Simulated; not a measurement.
# SnGe: phonon dispersion

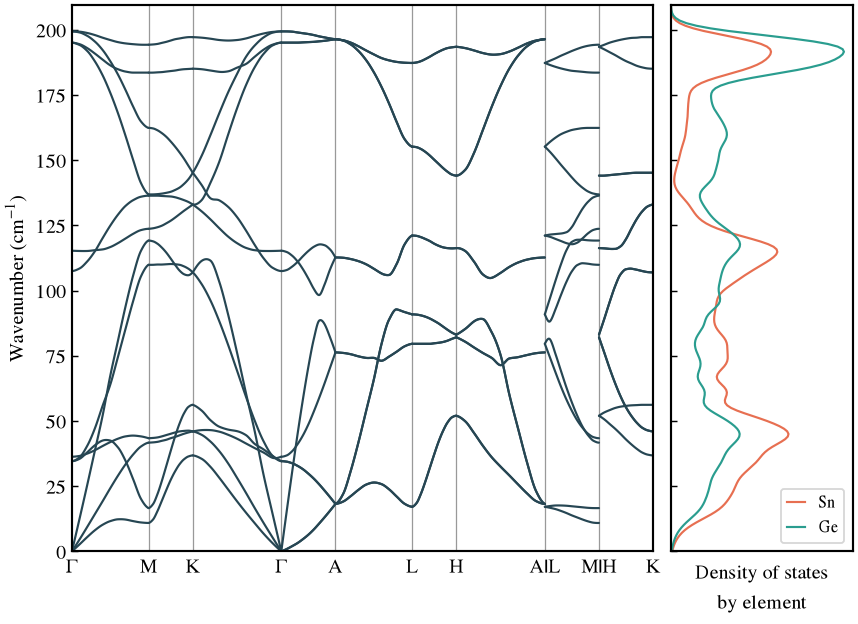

SnGe, hexagonal, space group P6₃/mmc (No. 194), a = 4.671 Å and c = 5.725 Å. The plot shows phonons computed with LDA by linear response on a 3 × 3 × 2 mesh of wavevectors (a plane-wave cutoff of 420 eV and 12 × 12 × 8 k-points), at the computed lattice constants. The density of states is smoothed a little.

The top of the dispersion is 199 cm⁻¹, reached at Γ. The density of states peaks near 192 cm⁻¹; half of all modes lie below 107 cm⁻¹. Next to Γ, towards M, the slopes of the three acoustic branches are 0.7, 1.1 and 3.1 km/s; these are the speeds of sound in that direction. With these modes the heat capacity at 300 K is 97 % of the Dulong–Petit value.

This is a hypothetical crystal: its structure was drawn up for calculations, not measured.

Cost of the run (DFPT phonons, LDA, SnGe, 4 atoms, k-mesh 12×12×8, cutoff 420 eV, q-mesh 3×3×2): 13 min of wall time on 4 threads of Arm Neoverse V1, shared host.
